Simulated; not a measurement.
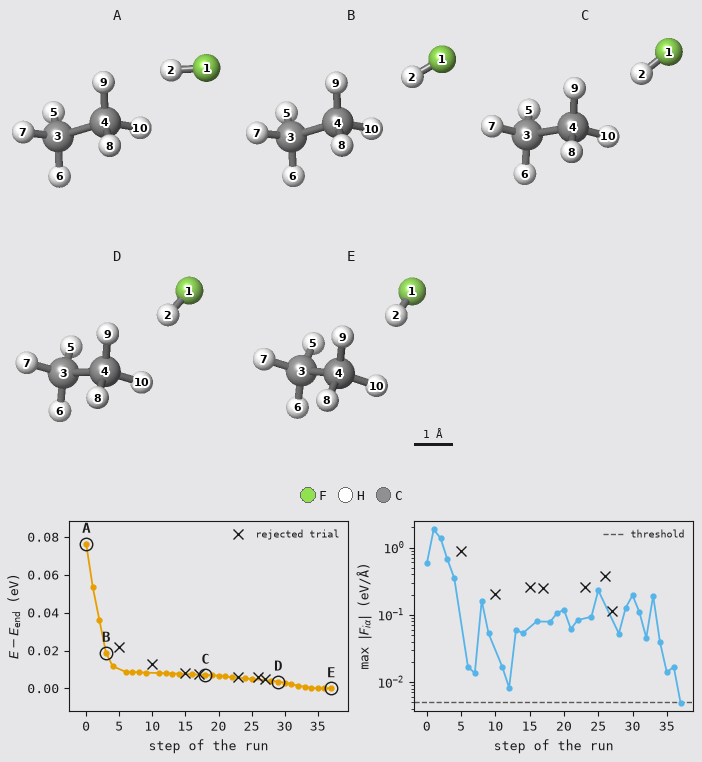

Frames of a relaxation of C2H7F, marked on the history of the run. The picture is a ball-and-stick view, seen from a free direction.

Computed with RKS PBE0-D4/def2-TZVP.

Input
```yaml
crystal:
  periodic: [false, false, false]
  atoms:
    - {symbol: F, position_ang: [-0.217861, -0.096111, -3.036612]}
    - {symbol: H, position_ang: [0.104829, 0.158780, -2.195715]}
    - {symbol: C, position_ang: [-0.085873, 0.321531, 1.336665]}
    - {symbol: C, position_ang: [0.110396, -0.331103, -0.030345]}
    - {symbol: H, position_ang: [-0.261914, 1.412971, 1.249170]}
    - {symbol: H, position_ang: [-0.957584, -0.111100, 1.867924]}
    - {symbol: H, position_ang: [0.801371, 0.179831, 1.986306]}
    - {symbol: H, position_ang: [0.305281, -1.419832, 0.049450]}
    - {symbol: H, position_ang: [0.990163, 0.104346, -0.556318]}
    - {symbol: H, position_ang: [-0.788707, -0.219414, -0.670725]}
basis:
  gaussian: {orbitals: def2-TZVP}
hamiltonian: {xc: pbe0, dispersion: d4}
relax: {f_tol: 0.005, max_steps: 200}
```

Launched with:
```bash
dft run in.yaml --threads 4 --pin off --events-out ev --progress --plain --max-ram 9574MiB
```

Describe the path.

The largest move after the best rigid fit is that of F1, 1.28 Å. By element the largest moves are F 1.28 Å, H 0.75 Å, C 0.43 Å. Near-neighbour distances that change, for instance: C3–H5 1.109 → 1.092 Å, C4–H10 1.109 → 1.096 Å, F1–H2 0.936 → 0.924 Å, C3–C4 1.527 → 1.519 Å. Over 30 accepted moves (37 points after the start) the energy falls by 0.076 eV. Largest force component: 0.58 eV/Å at the start, 0.0049 eV/Å at the end. The line search rejected the trial steps at points 5, 10, 15, 17, 23, 26, 27 of the run. The run took 33 s on 4 threads of Arm Neoverse V2, on a shared host. From step 0 to 3: H2 moves most (0.26 Å), energy −0.058 eV. From step 3 to 18: F1 moves most (0.35 Å), energy −0.012 eV. From step 18 to 29: F1 moves most (0.49 Å), energy −0.004 eV. From step 29 to 37: F1 moves most (0.40 Å), energy −0.004 eV.

```tsv
step	E − E(0), eV	largest force component, eV/Å	note
0	0.0000	0.5800	
1	-0.0229	1.8577	
2	-0.0403	1.3773	
3	-0.0576	0.6643	
4	-0.0646	0.3505	
5	-0.0547	0.8748	rejected
6	-0.0677	0.0167	
7	-0.0678	0.0136	
8	-0.0678	0.1628	
9	-0.0681	0.0527	
10	-0.0637	0.2014	rejected
11	-0.0682	0.0168	
13	-0.0685	0.0601	
14	-0.0686	0.0531	
16	-0.0690	0.0795	
17	-0.0688	0.2478	rejected
19	-0.0694	0.1062	
20	-0.0697	0.1185	
21	-0.0700	0.0615	
23	-0.0703	0.2547	rejected
24	-0.0711	0.0935	
26	-0.0705	0.3714	rejected
27	-0.0714	0.1121	rejected
28	-0.0723	0.0525	
30	-0.0733	0.1944	
31	-0.0739	0.1092	
33	-0.0754	0.1916	
34	-0.0761	0.0391	
36	-0.0763	0.0169	
37	-0.0764	0.0049
```
